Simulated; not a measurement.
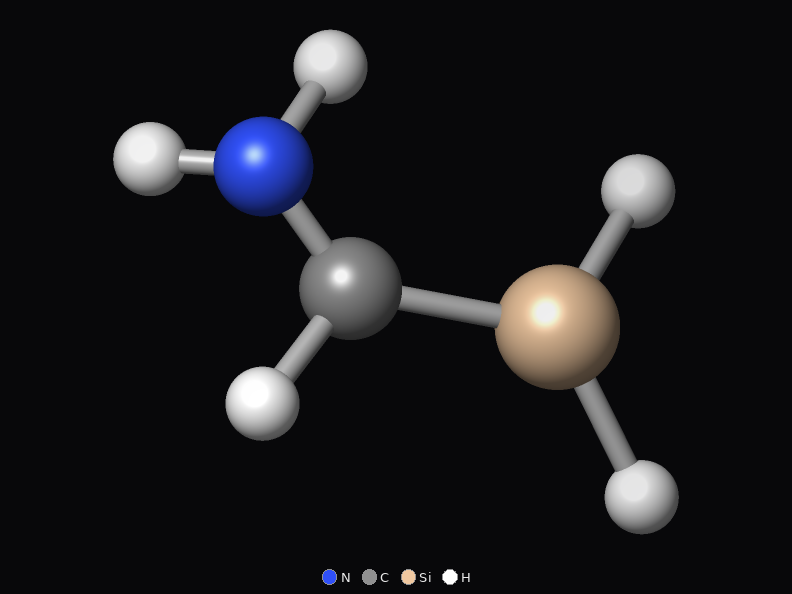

(Drawn from a calculation with the program.)

Geometry: atoms displaced at random (about 0.13 Å) from a stationary point of GFN2-xTB.

Count the atoms of each element.

CH₅NSi, 8 atoms: 1 carbon, 5 hydrogen, 1 nitrogen and 1 silicon.

What is its SMILES?

NC=[SiH2]

How many bonds of each kind are drawn?

2 N–H, 2 Si–H, 1 C–N, 1 C–Si, 1 C–H.

Run time: the CCSD(T)/def2-TZVPP run behind this (8 atoms in its input) took 82 s of wall time on 4 threads (processor not recorded). The program was a development build.
